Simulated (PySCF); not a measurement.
```xyz
12
charge 0, multiplicity 1
C    -1.4188   -0.7058   -0.1913
C    -0.2740    0.3365   -0.0955
C    -0.5699    1.6552   -0.1877
S    -0.7040    3.2135   -0.5598
C     0.9291    0.0076    0.6746
C     1.8255   -0.7318   -0.2164
N     2.4723   -1.2234   -1.0704
H    -1.0687   -1.4699   -0.7621
H    -2.3591   -0.3299   -0.7226
H    -1.6926   -1.0730    0.8499
H     0.7818   -0.5292    1.6394
H     1.4071    0.8746    1.0714
```

Geometry: a distorted geometry made from a computed GFN2-xTB structure, not a minimum.

Describe the molecule in this file.

Formula C5H5NS. SMILES: `CC(=C=S)CC#N`. It has no ring. Among its groups: nitrile. Coordination, clear cases only: 2 C tetrahedral.

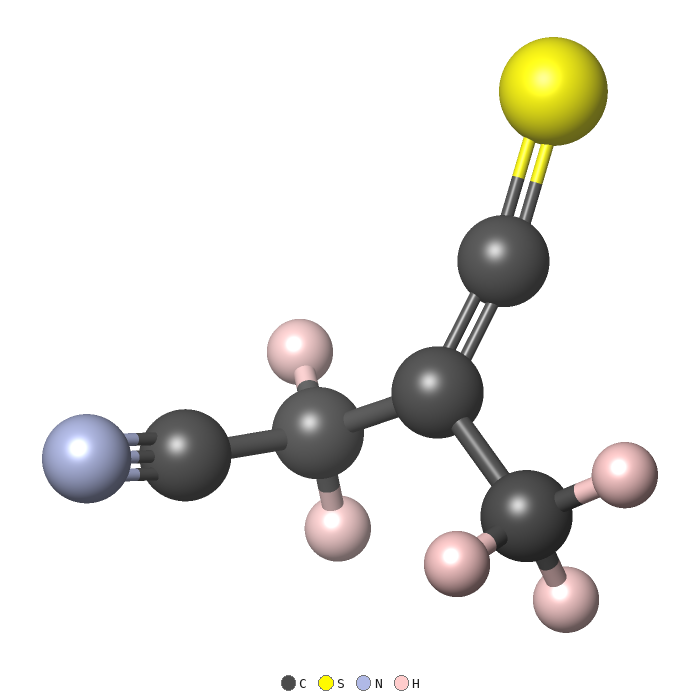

The TDDFT PBE0/def2-SVPD run behind this (12 atoms in its input) took 67 s of wall time on one thread of Intel Xeon at 2.5 GHz, with a peak memory of 0.79 GiB. The host was shared with other jobs, which can slow a run.
